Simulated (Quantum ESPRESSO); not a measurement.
# BP, zinc blende or diamond type, strained in the (001) plane, stepped through biaxial strain in the plane, part 3 of 5

Aim: how the results for BP, zinc blende or diamond type, strained in the (001) plane change with biaxial strain in the plane.

Quantum ESPRESSO 7.5; plane-wave DFT, PBE, GBRV ultrasoft pseudopotentials.

So far. Step 2 (Relaxing cell and ions of the reference):  The last row is no step: it is a fresh SCF in the final cell with a new plane-wave basis, +0 meV from the row before. Step 3 (Variable-cell relaxation, -4 %):  The last row is no step: it is a fresh SCF in the final cell with a new plane-wave basis, -0 meV from the row before.

## Step 5: Complex bands with pwcond.x, -4 %

Level of this step: complex band structure by pwcond; plane-wave DFT, PBE, GBRV ultrasoft pseudopotentials (Quantum ESPRESSO).

pwcond with ikind = 0 solves for the decaying states at each energy.

Contents of m0.cbs.in:

```
&inputcond
  outdir = './out'
  prefixl = 'm0.scf'
  band_file = 'm0.cbs'
  ikind = 0
  ewind = 4.0
  epsproj = 1e-05
  nz1 = 7
  energy0 = 3.5
  denergy = -0.1
/
3
  0.00000000 0.00000000 1.00000000
  0.50000000 0.00000000 1.00000000
  0.50000000 0.50000000 1.00000000
46
```

On the command line:

```bash
> OMP_NUM_THREADS=1 mpirun -n 4 pwcond.x -in m0.cbs.in > m0.cbs.out
```

Output:

```text
[banner, memory and clock lines left out]
Program PWCOND v.7.5 starts

          URL

     ./out/m0.scf.save/

     IMPORTANT: XC functional enforced from input :
     Exchange-correlation= PBE
                           (   1   4   3   4   0   0   0)
     Any further DFT definition will be discarded
     Please, verify this is what you really want

     Reading collected, re-writing distributed wavefunctions

===== INPUT FILE containing the left lead =====

     GEOMETRY:

     lattice parameter (alat)  =       5.8322  a.u.
     the volume                =     297.2347 (a.u.)^3
     the cross section         =      34.0145 (a.u.)^2
     l of the unit cell        =       1.4983 (alat)
     number of atoms/cell      =            4
     number of atomic types    =            2

     crystal axes: (cart. coord. in units of alat)
               a(1) = (  1.0000  0.0000  0.0000 )
               a(2) = (  0.0000  1.0000  0.0000 )
               a(3) = (  0.0000  0.0000  1.4983 )

   Cartesian axes

     site n.     atom                  positions (alat units)
          1        B      tau(  1)=(  0.0000  0.0000  1.4983  )
          2        P      tau(  2)=(  0.5000  0.0000  0.3746  )
          3        B      tau(  3)=(  0.5000  0.5000  0.7492  )
          4        P      tau(  4)=(  0.0000  0.5000  1.1237  )

     nr1s                      =           24
     nr2s                      =           24
     nr3s                      =           36
     nr1sx                     =           24
     nr2sx                     =           24
     nr3sx                     =           36
     nr1                       =           27
     nr2                       =           27
     nr3                       =           40
     nr1x                      =           27
     nr2x                      =           27
     nr3x                      =           40

 _______________________________
  Radii of nonlocal spheres:

     type       ibeta     ang. mom.          radius (alat units)
       B          1         0                    0.2145
       B          2         0                    0.2145
       B          3         1                    0.2145
       B          4         1                    0.2145
       P          1         0                    0.2580
       P          2         0                    0.2580
       P          3         1                    0.2580
       P          4         1                    0.2580
       P          5         2                    0.2580
       P          6         2                    0.2580
----- General information -----

----- Complex band structure calculation -----

     nrx                       =           24
     nry                       =           24
     nz1                       =            7

     energy0               =         3.5E+00
     denergy               =        -1.0E-01
     nenergy               =         46
     ecut2d                =         4.0E+01
     ewind                 =         4.0E+00
     epsproj               =         1.0E-05

     number of k_|| points=    3
                       cryst. coord.
        k(    1) = (   0.0000000   0.0000000), wk =   0.3333333
        k(    2) = (   0.5000000   0.0000000), wk =   0.3333333
        k(    3) = (   0.5000000   0.5000000), wk =   0.3333333
----- Information about left lead -----

     nocros                   =            8
     noins                    =           44
     norb                     =           60
     norbf                    =           60
     nrz                      =           36

      iorb      type   ibeta   ang. mom.   m       position (alat)
        1        1       1        0        1   taunew(   1)=(  0.0000  0.0000  0.0000)
        2        1       2        0        1   taunew(   2)=(  0.0000  0.0000  0.0000)
        3        1       3        1        1   taunew(   3)=(  0.0000  0.0000  0.0000)
        4        1       3        1        2   taunew(   4)=(  0.0000  0.0000  0.0000)
        5        1       3        1        3   taunew(   5)=(  0.0000  0.0000  0.0000)
        6        1       4        1        1   taunew(   6)=(  0.0000  0.0000  0.0000)
        7        1       4        1        2   taunew(   7)=(  0.0000  0.0000  0.0000)
        8        1       4        1        3   taunew(   8)=(  0.0000  0.0000  0.0000)
        9        2       1        0        1   taunew(   9)=(  0.5000  0.0000  0.3746)
       10        2       2        0        1   taunew(  10)=(  0.5000  0.0000  0.3746)
       11        2       3        1        1   taunew(  11)=(  0.5000  0.0000  0.3746)
       12        2       3        1        2   taunew(  12)=(  0.5000  0.0000  0.3746)
       13        2       3        1        3   taunew(  13)=(  0.5000  0.0000  0.3746)
       14        2       4        1        1   taunew(  14)=(  0.5000  0.0000  0.3746)
       15        2       4        1        2   taunew(  15)=(  0.5000  0.0000  0.3746)
       16        2       4        1        3   taunew(  16)=(  0.5000  0.0000  0.3746)
       17        2       5        2        1   taunew(  17)=(  0.5000  0.0000  0.3746)
       18        2       5        2        2   taunew(  18)=(  0.5000  0.0000  0.3746)
       19        2       5        2        3   taunew(  19)=(  0.5000  0.0000  0.3746)
       20        2       5        2        4   taunew(  20)=(  0.5000  0.0000  0.3746)
       21        2       5        2        5   taunew(  21)=(  0.5000  0.0000  0.3746)
       22        2       6        2        1   taunew(  22)=(  0.5000  0.0000  0.3746)
       23        2       6        2        2   taunew(  23)=(  0.5000  0.0000  0.3746)
       24        2       6        2        3   taunew(  24)=(  0.5000  0.0000  0.3746)
       25        2       6        2        4   taunew(  25)=(  0.5000  0.0000  0.3746)
       26        2       6        2        5   taunew(  26)=(  0.5000  0.0000  0.3746)
       27        1       1        0        1   taunew(  27)=(  0.5000  0.5000  0.7492)
       28        1       2        0        1   taunew(  28)=(  0.5000  0.5000  0.7492)
       29        1       3        1        1   taunew(  29)=(  0.5000  0.5000  0.7492)
       30        1       3        1        2   taunew(  30)=(  0.5000  0.5000  0.7492)
       31        1       3        1        3   taunew(  31)=(  0.5000  0.5000  0.7492)
       32        1       4        1        1   taunew(  32)=(  0.5000  0.5000  0.7492)
       33        1       4        1        2   taunew(  33)=(  0.5000  0.5000  0.7492)
       34        1       4        1        3   taunew(  34)=(  0.5000  0.5000  0.7492)
       35        2       1        0        1   taunew(  35)=(  0.0000  0.5000  1.1237)
       36        2       2        0        1   taunew(  36)=(  0.0000  0.5000  1.1237)
       37        2       3        1        1   taunew(  37)=(  0.0000  0.5000  1.1237)
       38        2       3        1        2   taunew(  38)=(  0.0000  0.5000  1.1237)
       39        2       3        1        3   taunew(  39)=(  0.0000  0.5000  1.1237)
       40        2       4        1        1   taunew(  40)=(  0.0000  0.5000  1.1237)
       41        2       4        1        2   taunew(  41)=(  0.0000  0.5000  1.1237)
       42        2       4        1        3   taunew(  42)=(  0.0000  0.5000  1.1237)
       43        2       5        2        1   taunew(  43)=(  0.0000  0.5000  1.1237)
       44        2       5        2        2   taunew(  44)=(  0.0000  0.5000  1.1237)
       45        2       5        2        3   taunew(  45)=(  0.0000  0.5000  1.1237)
       46        2       5        2        4   taunew(  46)=(  0.0000  0.5000  1.1237)
       47        2       5        2        5   taunew(  47)=(  0.0000  0.5000  1.1237)
       48        2       6        2        1   taunew(  48)=(  0.0000  0.5000  1.1237)
       49        2       6        2        2   taunew(  49)=(  0.0000  0.5000  1.1237)
       50        2       6        2        3   taunew(  50)=(  0.0000  0.5000  1.1237)
       51        2       6        2        4   taunew(  51)=(  0.0000  0.5000  1.1237)
       52        2       6        2        5   taunew(  52)=(  0.0000  0.5000  1.1237)
       53        1       1        0        1   taunew(  53)=(  0.0000  0.0000  1.4983)
       54        1       2        0        1   taunew(  54)=(  0.0000  0.0000  1.4983)
       55        1       3        1        1   taunew(  55)=(  0.0000  0.0000  1.4983)
       56        1       3        1        2   taunew(  56)=(  0.0000  0.0000  1.4983)
       57        1       3        1        3   taunew(  57)=(  0.0000  0.0000  1.4983)
       58        1       4        1        1   taunew(  58)=(  0.0000  0.0000  1.4983)
       59        1       4        1        2   taunew(  59)=(  0.0000  0.0000  1.4983)
       60        1       4        1        3   taunew(  60)=(  0.0000  0.0000  1.4983)
    k slab    z(k)  z(k+1)     crossing(iorb=1,norb)
    1   0.0000 0.0416 0.0416   111111110000000000000000000000000000000000000000000000000000
    2   0.0416 0.0832 0.0416   111111110000000000000000000000000000000000000000000000000000
    3   0.0832 0.1249 0.0416   111111111111111111111111110000000000000000000000000000000000
    4   0.1249 0.1665 0.0416   111111111111111111111111110000000000000000000000000000000000
    5   0.1665 0.2081 0.0416   111111111111111111111111110000000000000000000000000000000000
    6   0.2081 0.2497 0.0416   111111111111111111111111110000000000000000000000000000000000
    7   0.2497 0.2913 0.0416   000000001111111111111111110000000000000000000000000000000000
    8   0.2913 0.3330 0.0416   000000001111111111111111110000000000000000000000000000000000
    9   0.3330 0.3746 0.0416   000000001111111111111111110000000000000000000000000000000000
   10   0.3746 0.4162 0.0416   000000001111111111111111110000000000000000000000000000000000
   11   0.4162 0.4578 0.0416   000000001111111111111111110000000000000000000000000000000000
   12   0.4578 0.4994 0.0416   000000001111111111111111110000000000000000000000000000000000
   13   0.4994 0.5411 0.0416   000000001111111111111111111111111100000000000000000000000000
   14   0.5411 0.5827 0.0416   000000001111111111111111111111111100000000000000000000000000
   15   0.5827 0.6243 0.0416   000000001111111111111111111111111100000000000000000000000000
   16   0.6243 0.6659 0.0416   000000001111111111111111111111111100000000000000000000000000
   17   0.6659 0.7075 0.0416   000000000000000000000000001111111100000000000000000000000000
   18   0.7075 0.7492 0.0416   000000000000000000000000001111111100000000000000000000000000
   19   0.7492 0.7908 0.0416   000000000000000000000000001111111100000000000000000000000000
   20   0.7908 0.8324 0.0416   000000000000000000000000001111111100000000000000000000000000
   21   0.8324 0.8740 0.0416   000000000000000000000000001111111111111111111111111100000000
   22   0.8740 0.9156 0.0416   000000000000000000000000001111111111111111111111111100000000
   23   0.9156 0.9573 0.0416   000000000000000000000000001111111111111111111111111100000000
   24   0.9573 0.9989 0.0416   000000000000000000000000001111111111111111111111111100000000
   25   0.9989 1.0405 0.0416   000000000000000000000000000000000011111111111111111100000000
   26   1.0405 1.0821 0.0416   000000000000000000000000000000000011111111111111111100000000
   27   1.0821 1.1237 0.0416   000000000000000000000000000000000011111111111111111100000000
   28   1.1237 1.1654 0.0416   000000000000000000000000000000000011111111111111111100000000
   29   1.1654 1.2070 0.0416   000000000000000000000000000000000011111111111111111100000000
   30   1.2070 1.2486 0.0416   000000000000000000000000000000000011111111111111111100000000
   31   1.2486 1.2902 0.0416   000000000000000000000000000000000011111111111111111111111111
   32   1.2902 1.3318 0.0416   000000000000000000000000000000000011111111111111111111111111
   33   1.3318 1.3735 0.0416   000000000000000000000000000000000011111111111111111111111111
   34   1.3735 1.4151 0.0416   000000000000000000000000000000000011111111111111111111111111
   35   1.4151 1.4567 0.0416   000000000000000000000000000000000000000000000000000011111111
   36   1.4567 1.4983 0.0416   000000000000000000000000000000000000000000000000000011111111
 ngper, shell number =          109          18
 ngper, n2d =          109          92
---  E-Ef =    3.5000000  k =    0.0000000   0.0000000
---  ie =          1  ik =          1
 Nchannels of the left tip =            4
 Right moving states:
   k1(2pi/a)   k2(2pi/a)   E-Ef (eV)
  -0.0366625   0.0000000   3.5000000
   0.0907482  -0.0000000   3.5000000
   0.0907482  -0.0000000   3.5000000
   0.3544189  -0.0000000   3.5000000
 Left moving states:
   k1(2pi/a)   k2(2pi/a)   E-Ef (eV)
   0.0366621   0.0000000   3.5000000
  -0.0907459  -0.0000000   3.5000000
  -0.0907459  -0.0000000   3.5000000
  -0.3544199  -0.0000000   3.5000000

---  E-Ef =    3.4000000  k =    0.0000000   0.0000000
---  ie =          2  ik =          1
 Nchannels of the left tip =            4
 Right moving states:
   k1(2pi/a)   k2(2pi/a)   E-Ef (eV)
   0.0725530  -0.0000000   3.4000000
   0.0725530  -0.0000000   3.4000000
  -0.1009449   0.0000000   3.4000000
   0.3412130  -0.0000000   3.4000000
 Left moving states:
   k1(2pi/a)   k2(2pi/a)   E-Ef (eV)
  -0.0725507  -0.0000000   3.4000000
  -0.0725507  -0.0000000   3.4000000
   0.1009445   0.0000000   3.4000000
  -0.3412140  -0.0000000   3.4000000
[... further energies and points left out ...]
---  E-Ef =   -0.9000000  k =    0.5000000   0.5000000
---  ie =         45  ik =          3
 Nchannels of the left tip =            0
 Right moving states:
   k1(2pi/a)   k2(2pi/a)   E-Ef (eV)
 Left moving states:
   k1(2pi/a)   k2(2pi/a)   E-Ef (eV)

---  E-Ef =   -1.0000000  k =    0.5000000   0.5000000
---  ie =         46  ik =          3
 Nchannels of the left tip =            0
 Right moving states:
   k1(2pi/a)   k2(2pi/a)   E-Ef (eV)
 Left moving states:
   k1(2pi/a)   k2(2pi/a)   E-Ef (eV)

Note: The following floating-point exceptions are signalling: IEEE_UNDERFLOW_FLAG IEEE_DENORMAL
Note: The following floating-point exceptions are signalling: IEEE_UNDERFLOW_FLAG IEEE_DENORMAL
Note: The following floating-point exceptions are signalling: IEEE_UNDERFLOW_FLAG IEEE_DENORMAL
Note: The following floating-point exceptions are signalling: IEEE_UNDERFLOW_FLAG IEEE_DENORMAL
```

It took 25 s on 4 MPI ranks of Intel Xeon 6975P-C (Granite Rapids), shared host; peak memory 0.25 GiB; 1.7 min of CPU time.

K across = (0, 0) in the cell's reciprocal vectors; values within 0.0025 1/Å of each other count once, columns are sorted by size at each energy, a dash where no further value was kept. Table of Im kz of the slowest decaying states by energy, zero at the highest filled level of the SCF mesh:

| energy (eV) | decay 1 (Å⁻¹) | decay 2 (Å⁻¹) | decay 3 (Å⁻¹) |
| --- | --- | --- | --- |
| -1.000 | 0.877 | 1.97 | 2.00 |
| -0.500 | 0.105 | 0.787 | 1.93 |
| 0.000 | 0.005 | 0.227 | 0.683 |
| 0.500 | 0.157 | 0.296 | 0.56 |
| 1.000 | 0.197 | 0.346 | 0.396 |
| 1.500 | 0.127 | 0.208 | 0.384 |
| 2.000 | 0.199 | 0.415 | 1.75 |
| 2.500 | 0.168 | 0.439 | 1.71 |
| 3.000 | 0.099 | 0.459 | 1.66 |
| 3.500 | 0.476 | 1.62 | 1.68 |

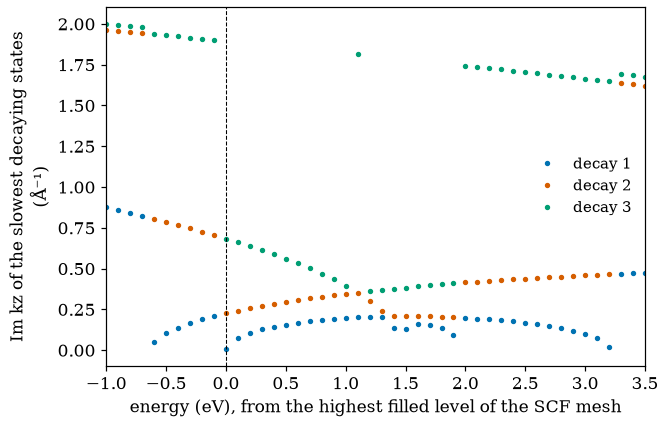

Im kz of the slowest decaying states, plotted against energy.

K across = (1/2, 0) in the cell's reciprocal vectors; values within 0.0025 1/Å of each other count once, columns are sorted by size at each energy, a dash where no further value was kept. Table of Im kz of the slowest decaying states by energy, zero at the highest filled level of the SCF mesh:

| energy (eV) | decay 1 (Å⁻¹) | decay 2 (Å⁻¹) | decay 3 (Å⁻¹) |
| --- | --- | --- | --- |
| -1.000 | 0.248 | 0.564 | 1.35 |
| -0.500 | 0.27 | 0.634 | 1.29 |
| 0.000 | 0.282 | 0.66 | 1.23 |
| 0.500 | 0.287 | 0.664 | 1.16 |
| 1.000 | 0.282 | 0.655 | 1.09 |
| 1.500 | 0.27 | 0.634 | 1.02 |
| 2.000 | 0.247 | 0.603 | 0.936 |
| 2.500 | 0.21 | 0.563 | 0.844 |
| 3.000 | 0.146 | 0.513 | 0.736 |
| 3.500 | 0.449 | 0.6 | 2.06 |

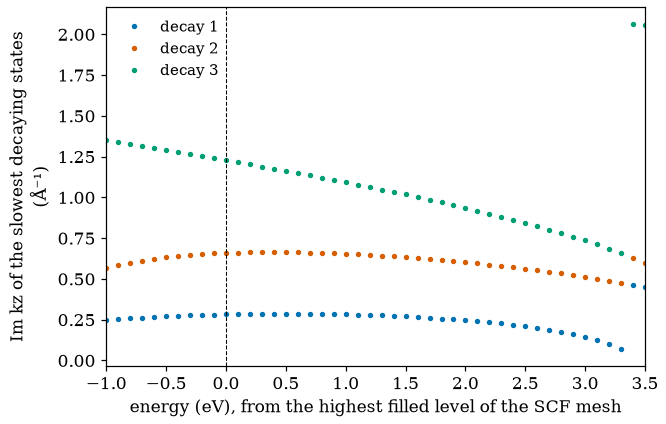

Im kz of the slowest decaying states against energy.

K across = (1/2, 1/2) in the cell's reciprocal vectors; values within 0.0025 1/Å of each other count once, columns are sorted by size at each energy, a dash where no further value was kept. Table of Im kz of the slowest decaying states by energy, zero at the highest filled level of the SCF mesh:

| energy (eV) | decay 1 (Å⁻¹) | decay 2 (Å⁻¹) | decay 3 (Å⁻¹) |
| --- | --- | --- | --- |
| -1.00 | 0.305 | 0.308 | 2.27 |
| -0.70 | 0.287 | 0.293 | 2.25 |
| -0.50 | 0.272 | 0.281 | 2.24 |
| -0.20 | 0.245 | 0.26 | 2.22 |
| 0.00 | 0.223 | 0.243 | 2.21 |
| 0.10 | 0.21 | 0.233 | 2.20 |
| 0.30 | 0.181 | 0.212 | 2.19 |
| 0.60 | 0.12 | 0.173 | 2.17 |
| 0.90 | 0.115 | 2.15 | 2.35 |
| 1.10 | 0.041 | 2.14 | 2.34 |
| 1.40 | 2.12 | 2.32 | 2.50 |
| 1.60 | 2.11 | 2.31 | 2.49 |
| 1.90 | 2.09 | 2.29 | 2.47 |
| 2.20 | 2.07 | 2.28 | 2.45 |
| 2.40 | 2.05 | 2.27 | - |
| 2.70 | 2.03 | 2.25 | 2.42 |
| 3.00 | 2.01 | 2.23 | 2.4 |
| 3.20 | 2.00 | 2.22 | 2.39 |
| 3.50 | 1.98 | 2.20 | 2.37 |

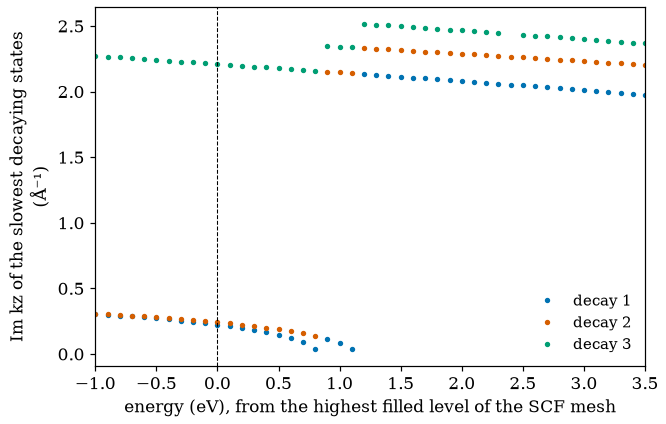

Im kz of the slowest decaying states against energy.

(Part 3 of 5 ends here.)

[Logs are printed without paths, hosts, clocks, repeated set-up lines and the standing remarks that a program may print on its own settings, such as how far it seeks lower states.]

[Hosts, paths, dates, database ids (printed as entryN), source tags and the programs' standing remarks are cut or masked in the printed files.]

[Maps of the electrostatic potential energy from the unnamed code leave out the sawtooth potential of an applied field or a dipole correction, so their vacuum need not be flat; planar profiles and work functions include it.]
